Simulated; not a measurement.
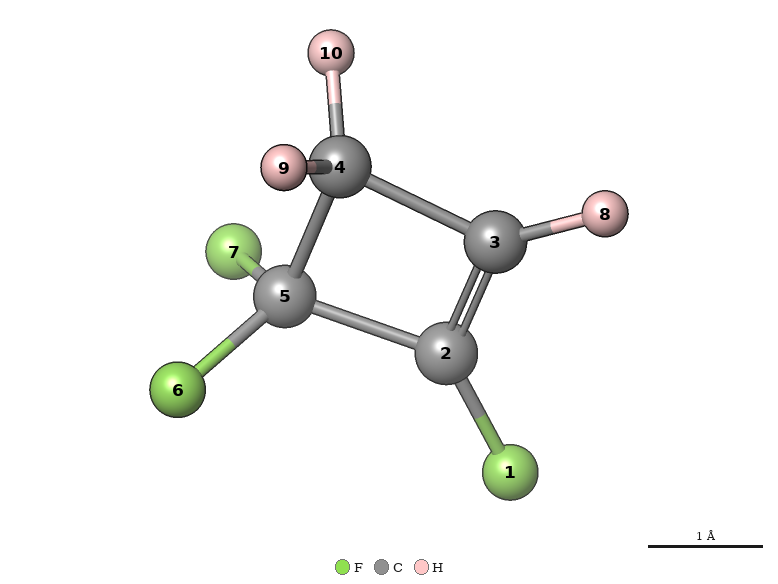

Orthographic view. Atoms fade into the background with distance from the viewer. Computed geometry: PBE-D4/def2-SVP optimisation. No frequency run is at hand to confirm it as a minimum.

Give the geometry as a Z-matrix, atoms in numerical order, with these reference atoms: 2 to 1; 3 to 2, 1; 4 to 3, 2, 1; 5 to 2, 1, 3; 6 to 5, 2, 1; 7 to 5, 6, 2; 8 to 3, 2, 1; 9 to 4, 3, 8; 10 to 4, 9, 5.

```
F  
C    1   1.325
C    2   1.349   1   134.7
C    3   1.529   2    93.3   1   180.0
C    2   1.515   1   130.6   3  -179.9
F    5   1.362   2   116.1   1    63.7
F    5   1.362   6   107.0   2   131.7
H    3   1.098   2   134.3   1     0.0
H    4   1.109   3   116.1   8   -65.9
H    4   1.109   9   110.3   5   128.0
```

Cost: a run of the calculation behind this (10 atoms in its input) took 9.5 s (wall time) on 4 threads of Arm Neoverse V1. The host was shared with other jobs. The program was a development build.
